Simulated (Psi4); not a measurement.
## Run report: B2H6, property calculation

B2H6, computed with BP86/def2-TZVPD, RKS (Psi4 1.11).

The geometry comes from this level: GFN2-xTB.

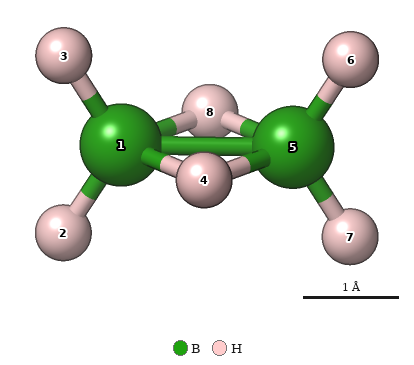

**Figure 1.** The structure (ball-and-stick view, seen at a tilt; atoms are numbered from 1 in the order of the input). Bond lengths as drawn: B–B 1.81 Å and B–H 1.17 to 1.31 Å.

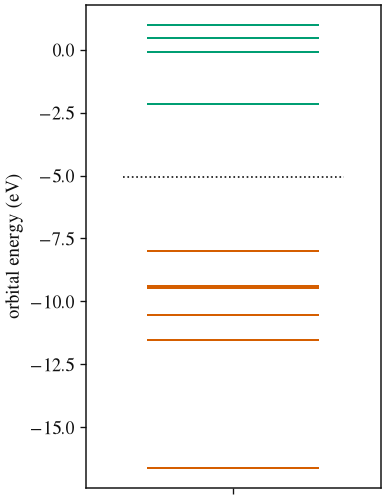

**Figure 2.** Orbital energies near the frontier; the dotted line parts filled from empty levels, and levels within 0.02 eV of each other stand side by side. Highest filled −7.98 eV, lowest empty −2.15 eV, 5.83 eV apart.

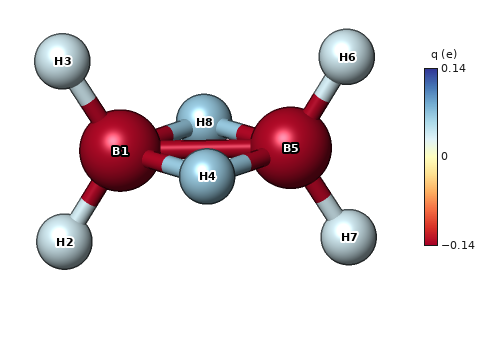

**Figure 3.** Löwdin charges, as the colour of each atom (ball-and-stick view, seen at a tilt; atoms are numbered from 1 in the order of the input). By element: B −0.13 and H +0.03 to +0.06 e.

The input and output of the run follow.

### Input (b2h6.in)
```
memory 1.6 GB

molecule m {
  0 1
  B      0.512330    -0.651880     0.361590
  H      1.348300    -1.184480    -0.267850
  H      0.361730    -0.994490     1.474260
  H      0.629670     0.651070     0.285640
  B     -0.512660     0.652050    -0.361420
  H     -1.347930     1.185240     0.267880
  H     -0.360500     0.994270    -1.473760
  H     -0.630940    -0.651780    -0.286340
  symmetry c1
}

set {
  reference            rks
  puream               true
  scf_type             pk
  dft_radial_points    75
  dft_spherical_points 302
}

energy_value, wavefunction = energy("bp86/def2-TZVPD", return_wfn=True)
oeprop(wavefunction, "DIPOLE", "QUADRUPOLE", "MULLIKEN_CHARGES", "LOWDIN_CHARGES", title="BP86")
```

Command:
```bash
psi4 b2h6.in b2h6.out -n 1
```

### What the program printed
```
Psi4 1.11 release

   => Loading Basis Set <=

    Name: DEF2-TZVPD
    Role: ORBITAL
    Keyword: BASIS

         ---------------------------------------------------------
                                   SCF
                              RKS Reference
                        1 Threads,   1525 MiB Core
         ---------------------------------------------------------

  ==> Geometry <==

    Molecular point group: c1
    Full point group: C1

    Geometry (in Angstrom), charge = 0, multiplicity = 1:

       Center              X                  Y                   Z               Mass
    ------------   -----------------  -----------------  -----------------  -----------------
         B            0.512447599236    -0.651940581424     0.361529418576    11.009305360000
         H            1.348417599236    -1.184540581424    -0.267910581424     1.007825032230
         H            0.361847599236    -0.994550581424     1.474199418576     1.007825032230
         H            0.629787599236     0.651009418576     0.285579418576     1.007825032230
         B           -0.512542400764     0.651989418576    -0.361480581424    11.009305360000
         H           -1.347812400764     1.185179418576     0.267819418576     1.007825032230
         H           -0.360382400764     0.994209418576    -1.473820581424     1.007825032230
         H           -0.630822400764    -0.651840581424    -0.286400581424     1.007825032230

  Running in c1 symmetry.

  Rotational constants: A =      2.85857  B =      0.58054  C =      0.53870 [cm^-1]
  Rotational constants: A =  85697.69673  B =  17404.25208  C =  16149.95594 [MHz]
  Nuclear repulsion =   31.952011159395475

  Charge       = 0
  Multiplicity = 1
  Electrons    = 16
  Nalpha       = 8
  Nbeta        = 8

  ==> Algorithm <==

  SCF Algorithm Type is PK.
  DIIS enabled.
  MOM disabled.
  Fractional occupation disabled.
  Guess Type is SAD.
  Energy threshold   = 1.00e-06
  Density threshold  = 1.00e-06
  Integral threshold = 1.00e-12

  ==> Primary Basis <==

  Basis Set: DEF2-TZVPD
    Blend: DEF2-TZVPD
    Number of shells: 56
    Number of basis functions: 128
    Number of Cartesian functions: 140
    Spherical Harmonics?: true
    Max angular momentum: 3

  ==> DFT Potential <==

   => LibXC <=

    Version 7.1.2

   => Composite Functional: BP86 <=

    BP86 GGA Exchange-Correlation Functional

    Deriv               =              1
    GGA                 =           TRUE
    Meta                =          FALSE

    Exchange Hybrid     =          FALSE
    MP2 Hybrid          =          FALSE

   => Exchange Functionals <=

    1.0000     XC_GGA_X_B88

   => Correlation Functionals <=

    1.0000     XC_GGA_C_P86

   => LibXC Density Thresholds  <==

    XC_GGA_C_P86:  1.00E-15
    XC_GGA_X_B88:  1.00E-15

   => Molecular Quadrature <=

    Radial Scheme          =       TREUTLER
    Pruning Scheme         =           NONE
    Nuclear Scheme         =       TREUTLER

    Blocking Scheme        =         OCTREE
    BS radius alpha        =              1
    Pruning alpha          =              1
    Radial Points          =             75
    Spherical Points       =            302
    Total Points           =         173984
    Total Blocks           =           1361
    Max Points             =            256
    Max Functions          =            128
    Weights Tolerance      =       1.00E-15

  ==> Integral Setup <==

  Using in-core PK algorithm.
   Calculation information:
      Number of atoms:                   8
      Number of AO shells:              56
      Number of primitives:             86
      Number of atomic orbitals:       140
      Number of basis functions:       128

      Integral cutoff                 1.00e-12
      Number of threads:                 1

  Performing in-core PK
  Using 68169792 doubles for integral storage.
  We computed 1262356 shell quartets total.
  Whereas there are 1274406 unique shell quartets.

  ==> DiskJK: Disk-Based J/K Matrices <==

    J tasked:                  Yes
    K tasked:                   No
    wK tasked:                  No
    Memory [MiB]:             1029
    Schwarz Cutoff:          1E-12

  Cached 16.7% of DFT collocation blocks in 0.100 [GiB].

  Minimum eigenvalue in the overlap matrix is 1.8096802875E-06.
  Reciprocal condition number of the overlap matrix is 1.5410008364E-07.
    Using symmetric orthogonalization.

  ==> Pre-Iterations <==

  SCF Guess: Superposition of Atomic Densities via on-the-fly atomic UHF (no occupation information).

   -------------------------
    Irrep   Nso     Nmo
   -------------------------
     A        128     128
   -------------------------
    Total     128     128
   -------------------------

  ==> Iterations <==

                        Total Energy        Delta E     RMS |[F,P]|

   @RKS iter SAD:   -52.70147285767629   -5.27015e+01   0.00000e+00
   @RKS iter   1:   -53.04316242359323   -3.41690e-01   4.62471e-03 DIIS/ADIIS
   @RKS iter   2:   -53.03716237692716    6.00005e-03   4.57381e-03 DIIS/ADIIS
   @RKS iter   3:   -53.28435789837795   -2.47196e-01   2.88651e-04 DIIS/ADIIS
   @RKS iter   4:   -53.28532114882388   -9.63250e-04   8.11883e-05 DIIS
   @RKS iter   5:   -53.28539953670021   -7.83879e-05   4.35258e-06 DIIS
   @RKS iter   6:   -53.28539971028529   -1.73585e-07   8.73811e-07 DIIS
  Energy and wave function converged.

  ==> Post-Iterations <==

   Electrons on quadrature grid:
      Ntotal   =   16.0000611964 ; deviation = 6.120e-05

    Orbital Energies [Eh]
    ---------------------

    Doubly Occupied:

       1A     -6.532646     2A     -6.532510     3A     -0.610690
       4A     -0.423481     5A     -0.387547     6A     -0.348233
       7A     -0.345114     8A     -0.293346

    Virtual:

       9A     -0.078889    10A     -0.003459    11A      0.017552
      12A      0.036466    13A      0.057559    14A      0.061674
      15A      0.070903    16A      0.077146    17A      0.083506
      18A      0.093637    19A      0.093981    20A      0.114356
      21A      0.122906    22A      0.131636    23A      0.140961
      24A      0.153775    25A      0.162809    26A      0.180071
      27A      0.182974    28A      0.198380    29A      0.223831
      30A      0.230470    31A      0.232511    32A      0.237282
      33A      0.246911    34A      0.249418    35A      0.281983
      36A      0.282714    37A      0.295758    38A      0.322903
      39A      0.329575    40A      0.331838    41A      0.332331
      42A      0.335132    43A      0.338604    44A      0.340095
      45A      0.348139    46A      0.361670    47A      0.400677
      48A      0.418615    49A      0.435538    50A      0.456048
      51A      0.468998    52A      0.498284    53A      0.501985
      54A      0.514922    55A      0.517497    56A      0.532976
      57A      0.563547    58A      0.617668    59A      0.619675
      60A      0.623788    61A      0.641907    62A      0.642142
      63A      0.661885    64A      0.715795    65A      0.756914
      66A      0.837906    67A      0.861626    68A      0.876166
      69A      0.923457    70A      0.932700    71A      1.053906
      72A      1.070430    73A      1.146652    74A      1.152930
      75A      1.213647    76A      1.268750    77A      1.283408
      78A      1.354379    79A      1.412879    80A      1.436652
      81A      1.457312    82A      1.523747    83A      1.611807
      84A      1.616080    85A      1.698558    86A      1.699975
      87A      1.704985    88A      1.752080    89A      1.785549
      90A      1.806944    91A      1.808858    92A      1.885648
      93A      1.894922    94A      1.931687    95A      1.954291
      96A      1.974124    97A      1.990673    98A      2.069276
      99A      2.140003   100A      2.171506   101A      2.231065
     102A      2.266513   103A      2.276671   104A      2.297232
     105A      2.323196   106A      2.394124   107A      2.418132
     108A      2.488580   109A      2.530424   110A      2.711092
     111A      2.726035   112A      2.738031   113A      2.875920
     114A      2.972041   115A      3.007830   116A      3.016287
     117A      3.076053   118A      3.120426   119A      3.185429
     120A      3.190970   121A      3.263019   122A      3.269475
     123A      3.325976   124A      3.353907   125A      3.610117
     126A      3.682959   127A     14.557269   128A     14.619900

    Final Occupation by Irrep:
              A
    DOCC [     8 ]
    NA   [     8 ]
    NB   [     8 ]

  @RKS Final Energy:   -53.28539971028529

   => Energetics <=

    Nuclear Repulsion Energy =             31.9520111593954752
    One-Electron Energy =                -132.0884068594286305
    Two-Electron Energy =                  57.1920303328015436
    DFT Exchange-Correlation Energy =     -10.3410343430536891
    Empirical Dispersion Energy =           0.0000000000000000
    VV10 Nonlocal Energy =                  0.0000000000000000
    Total Energy =                        -53.2853997102852901

Computation Completed

Properties will be evaluated at   0.000000,   0.000000,   0.000000 [a0]

Properties computed using the SCF density matrix

 Multipole Moments:

 ------------------------------------------------------------------------------------
     Multipole            Electronic (a.u.)      Nuclear  (a.u.)        Total (a.u.)
 ------------------------------------------------------------------------------------

 L = 1.  Multiply by 2.5417464519 to convert [e a0] to [Debye]
 Dipole X            :         -0.0012502            0.0010612           -0.0001889
 Dipole Y            :          0.0005240           -0.0005467           -0.0000227
 Dipole Z            :          0.0005999           -0.0005467            0.0000532
 Magnitude           :                                                    0.0001976

 ------------------------------------------------------------------------------------

	total time  =         11 seconds =       0.18 minutes

Properties will be evaluated at   0.000000,   0.000000,   0.000000 [a0]

Properties computed using the BP86 density matrix

 Multipole Moments:

 ------------------------------------------------------------------------------------
     Multipole            Electronic (a.u.)      Nuclear  (a.u.)        Total (a.u.)
 ------------------------------------------------------------------------------------

 L = 1.  Multiply by 2.5417464519 to convert [e a0] to [Debye]
 Dipole X            :         -0.0012502            0.0010612           -0.0001889
 Dipole Y            :          0.0005240           -0.0005467           -0.0000227
 Dipole Z            :          0.0005999           -0.0005467            0.0000532
 Magnitude           :                                                    0.0001976

 L = 2.  Multiply by 1.3450342976 to convert [e a0^2] to [Debye ang]
 Quadrupole XX       :        -38.6670063           26.1284745          -12.5385319
 Quadrupole XY       :         24.1416312          -22.9723777            1.1692535
 Quadrupole XZ       :         -8.7941337            9.1260924            0.3319588
 Quadrupole YY       :        -47.8622571           35.2987720          -12.5634851
 Quadrupole YZ       :         15.8641691          -15.2876244            0.5765447
 Quadrupole ZZ       :        -34.5058078           21.2812391          -13.2245686
 Traceless XX        :          1.6780174           -1.4410207            0.2369967
 Traceless YY        :         -7.5172334            7.7292768            0.2120434
 Traceless ZZ        :          5.8392160           -6.2882561           -0.4490401

 ------------------------------------------------------------------------------------
  Mulliken Charges: (a.u.)
   Center  Symbol    Alpha    Beta     Spin     Total
       1     B     2.53602  2.53602  0.00000 -0.07204
       2     H     0.52213  0.52213  0.00000 -0.04426
       3     H     0.52216  0.52216  0.00000 -0.04433
       4     H     0.41956  0.41956  0.00000  0.16089
       5     B     2.53626  2.53626  0.00000 -0.07252
       6     H     0.52215  0.52215  0.00000 -0.04430
       7     H     0.52213  0.52213  0.00000 -0.04426
       8     H     0.41959  0.41959  0.00000  0.16082

   Total alpha =  8.00000, Total beta =  8.00000, Total charge =  0.00000

  Lowdin Charges: (a.u.)
   Center  Symbol    Alpha    Beta     Spin     Total
       1     B     2.56682  2.56682  0.00000 -0.13365
       2     H     0.48264  0.48264  0.00000  0.03471
       3     H     0.48271  0.48271  0.00000  0.03458
       4     H     0.46796  0.46796  0.00000  0.06408
       5     B     2.56687  2.56687  0.00000 -0.13374
       6     H     0.48268  0.48268  0.00000  0.03464
       7     H     0.48272  0.48272  0.00000  0.03455
       8     H     0.46759  0.46759  0.00000  0.06483

  Total alpha =  8.00000, Total beta =  8.00000, Total charge =  0.00000

    Psi4 run time: 0:00:11.61
```

### Key numbers

| quantity | value |
| --- | --- |
| outcome | converged |
| total energy | −53.285400 hartree |
| basis functions | 128 |
| HOMO | −7.98 eV |
| LUMO | −2.15 eV |
| dipole moment | 0.00 D |
| hardware | 1 thread of Intel Xeon @ 2.60GHz (Ice Lake), 24 GiB of memory available, shared host |
| wall time | 13 s |
| peak memory | 0.83 GiB |
